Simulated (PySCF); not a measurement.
**EPR calculation, with input and output: Si3PH4OF3**

Si3PH4OF3, multiplicity 3, computed with UKS BHandHLYP, IGLO-III on F O P Si, pcH-1 on H, non-relativistic, mean-field spin-orbit, GIAO (PySCF 2.14.0).

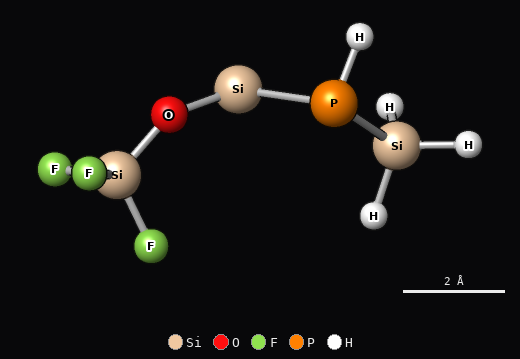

Fig. 1: The structure as given in the input (ball-and-stick view, seen at a tilt).

### Input
```
{"job": {"kind": "epr", "xc": "BHandHLYP"}, "charge": 0, "multiplicity": 3}
Si    -0.573110     1.064530     0.220750
O     -1.693962     0.507567    -0.909049
Si    -1.898769    -0.142658    -2.369894
F     -2.087823     0.983789    -3.480545
F     -0.645849    -1.033456    -2.793904
F     -3.195022    -1.066594    -2.384143
P      0.004746    -0.461312     1.769281
Si     2.242304    -0.077890     1.755066
H     -0.293287     0.270955     2.960226
H      2.832264    -0.761924     2.946230
H      2.763150    -0.684983     0.497343
H      2.583725     1.374353     1.805494
```

The first line tells a small driver script what to run in PySCF; the rest is the geometry in Å.

Launched with:
```bash
OMP_NUM_THREADS=1 python <driver script> task.json out
```

### The program's output
```
UKS, coarse grid
  cycle   1  E = -1587.09048141  |g| = 7.53e-01
  cycle   2  E = -1587.05366615  |g| = 8.68e-01
  cycle   3  E = -1587.27680558  |g| = 6.84e-02
  cycle   4  E = -1587.27860755  |g| = 4.40e-02
  cycle   5  E = -1587.27947542  |g| = 9.53e-03
  cycle   6  E = -1587.27963628  |g| = 3.61e-03
  cycle   7  E = -1587.27969838  |g| = 1.66e-03
  cycle   8  E = -1587.27970986  |g| = 7.74e-04
  cycle   9  E = -1587.27971182  |g| = 4.59e-04
UKS, final grid
  cycle   1  E = -1587.27985180  |g| = 3.70e-04
  cycle   2  E = -1587.27985192  |g| = 3.93e-04
  cycle   3  E = -1587.27985200  |g| = 1.03e-04
  cycle   4  E = -1587.27985206  |g| = 7.03e-05
  cycle   5  E = -1587.27985207  |g| = 1.55e-05
E = -1587.27985207 Eh   <S^2> = 2.0115 (exact 2.0000)
g shifts (ppm)      1          2          3
  rmc          -160       -160       -160
  gc             29         27         34
  oz_so       -1949          2       1088
  total       -2079       -130        963
hyperfine (MHz)  atom isotope    a_iso     a_fc   dipolar eigenvalues
    0  29Si    -477.36    -478.86    -76.91     -0.93     77.84
    1   17O     -35.97     -35.94     -8.37     -1.28      9.65
    2  29Si     -10.09     -10.11     -1.86      0.66      1.20
    3   19F      -1.92      -1.91     -0.68     -0.27      0.96
    4   19F       0.20       0.19     -2.05      0.20      1.85
    5   19F       4.80       4.81     -2.73     -2.43      5.15
    6   31P     -34.94     -34.27    -75.51    -67.51    143.02
    7  29Si     -21.54     -21.56     -1.82      0.63      1.19
    8    1H      31.16      31.13     -4.97      0.67      4.30
    9    1H      13.13      13.13     -1.12     -0.61      1.72
   10    1H      -1.07      -1.07     -1.83     -0.70      2.52
   11    1H       2.18       2.17     -1.75     -1.01      2.76
zero-field splitting (cm-1)  D = -0.2993  E = -0.0376  (spin-spin 0.1409, spin-orbit -0.4375)
```

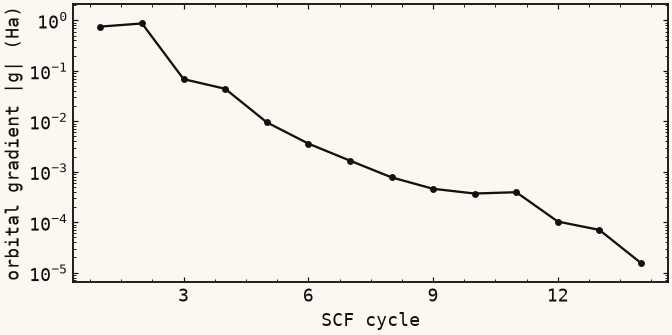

Fig. 2: Convergence of the self-consistent field: orbital gradient |g| against the SCF cycle. All cycles printed in the log are drawn one after another.

### Results in brief

```tsv
quantity	value
outcome	converged
total energy	−1587.279852 hartree
⟨S²⟩	2.012
isotropic g	2.0019
hardware	1 CPU thread, shared host
wall time	2.7 min
peak memory	1.4 GiB
```

Hardware: one thread of Intel Xeon 6975P-C. The machine was shared with other jobs.
